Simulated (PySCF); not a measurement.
Atomic calculation, with input and output: In⁻

System: In⁻, configuration 1s2 2s2 2p6 3s2 3p6 3d10 4s2 4p6 4d10 5s2 5p2, multiplicity 3.
Method: unrestricted PBE, aug-cc-pV5Z-PP with ECP28, scalar-relativistic core potential (PySCF).

## Key numbers

```
                                                quantity                                        value
                                                 outcome  converged; a filled orbital lies above zero
total energy (valence electrons, under a core potential)                          −190.139137 hartree
                                                    ⟨S²⟩                                        2.002
                                                    ⟨L²⟩                                         2.01
                                          SCF iterations                                            7
                                                hardware                    1 CPU thread, shared host
                                                CPU time                      3.1 s (integrals apart)
```

## Notes

The highest filled orbital (5p, 1.11 eV) lies above zero. That is common for anions, where the functional's self-interaction leaves the outer electrons unbound; only the finite basis holds them, so such levels depend on it.

## Input
```python
from pyscf import gto, scf, dft, mp, cc
mol = gto.M(atom="In 0 0 0", charge=-1, spin=2, symmetry="D2h",
            basis="aug-cc-pV5Z-PP",
            ecp="aug-cc-pV5Z-PP")
mf = dft.UKS(mol, xc="PBE")
mf.irrep_nelec = {'Ag': (4, 4), 'B1g': (1, 1), 'B2g': (1, 1), 'B3g': (1, 1), 'B1u': (2, 1), 'B2u': (2, 1), 'B3u': (1, 1)}
mf.kernel()
```

The script is an equivalent of what the driver set up; the driver started from orbitals of its own, so the log can be shorter than this script's would be, and it computed the properties (radii, ⟨L²⟩, response) afterwards. It held the occupations shell by shell, which the script's counts by irreducible representation don't always enforce.

## The program's output (extracts)
```
damping factor = 0
level_shift factor = 0
DIIS = <class 'pyscf.scf.diis.CDIIS'>
diis_start_cycle = 1
diis_space = 10
diis_damp = 0
SCF conv_tol = 1e-09
SCF conv_tol_grad = None
number electrons alpha = 12  beta = 10
XC functionals = PBE
    J. P. Perdew, K. Burke, and M. Ernzerhof.,  Phys. Rev. Lett. 77, 3865 (1996)
    J. P. Perdew, K. Burke, and M. Ernzerhof.,  Phys. Rev. Lett. 78, 1396 (1997)
    J. P. Perdew, K. Burke, and M. Ernzerhof.,  Phys. Rev. Lett. 77, 3865 (1996)
    J. P. Perdew, K. Burke, and M. Ernzerhof.,  Phys. Rev. Lett. 78, 1396 (1997)
cycle= 1 E= -190.137984052175  delta_E= -0.0141  |g|= 0.0758  |ddm|= 1.27
cycle= 2 E= -190.137657932183  delta_E= 0.000326  |g|= 0.086  |ddm|= 0.417
cycle= 3 E= -190.139077352229  delta_E= -0.00142  |g|= 0.00578  |ddm|= 0.251
cycle= 4 E= -190.139100907008  delta_E= -2.36e-05  |g|= 0.00371  |ddm|= 0.09
cycle= 5 E= -190.139136604334  delta_E= -3.57e-05  |g|= 0.000142  |ddm|= 0.0401
cycle= 6 E= -190.139136666503  delta_E= -6.22e-08  |g|= 1.06e-05  |ddm|= 0.00264
cycle= 7 E= -190.139136666979  delta_E= -4.76e-10  |g|= 3.51e-06  |ddm|= 0.000236
converged SCF energy = -190.139136666979  <S^2> = 2.0015842  2S+1 = 3.0010559
```

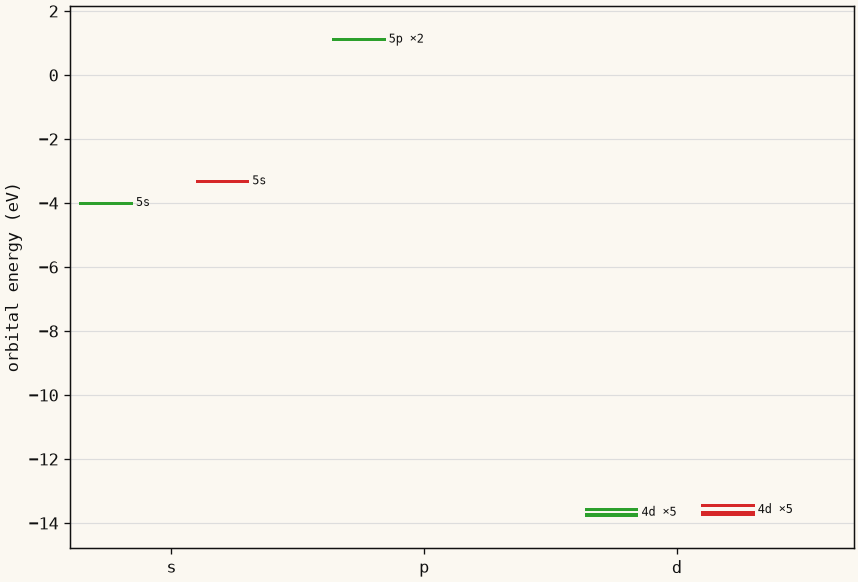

Fig. 1: Orbital energies of the mean field, from the top down to −13.8 eV, by angular momentum, α spin at the left of each column and β at the right; ×n counts the orbitals under one label. The highest filled orbital is 5p α at 1.11 eV, the lowest empty one p α at 1.28 eV. A filled level above zero isn't a property of the atom (see the remarks).

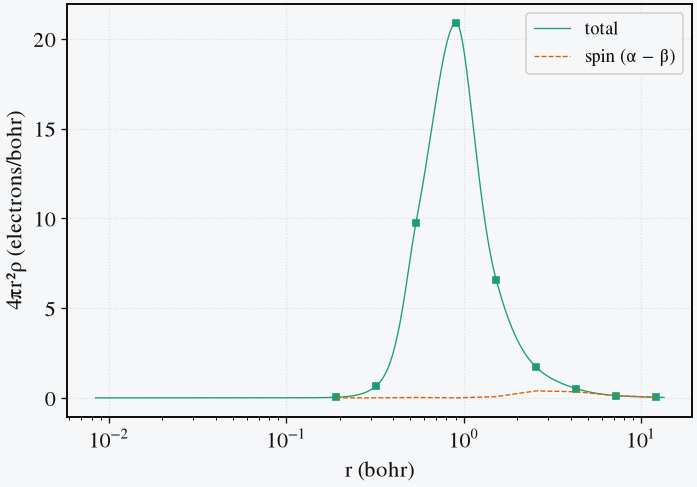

Fig. 2: Spherically averaged radial density 4πr²ρ of the mean field (valence electrons alone, under a core potential) and its spin part; markers are the stored points, which are sparse, and the line is a monotone interpolation between them. The largest stored value is 20.9 electrons/bohr at r = 0.91 bohr. Root-mean-square radii of the shells: 4s 0.907, 4p 0.992, 4d 1.30, 5s 2.88, 5p 6.29 bohr. That of 5p is set by the basis, since the level lies above zero.
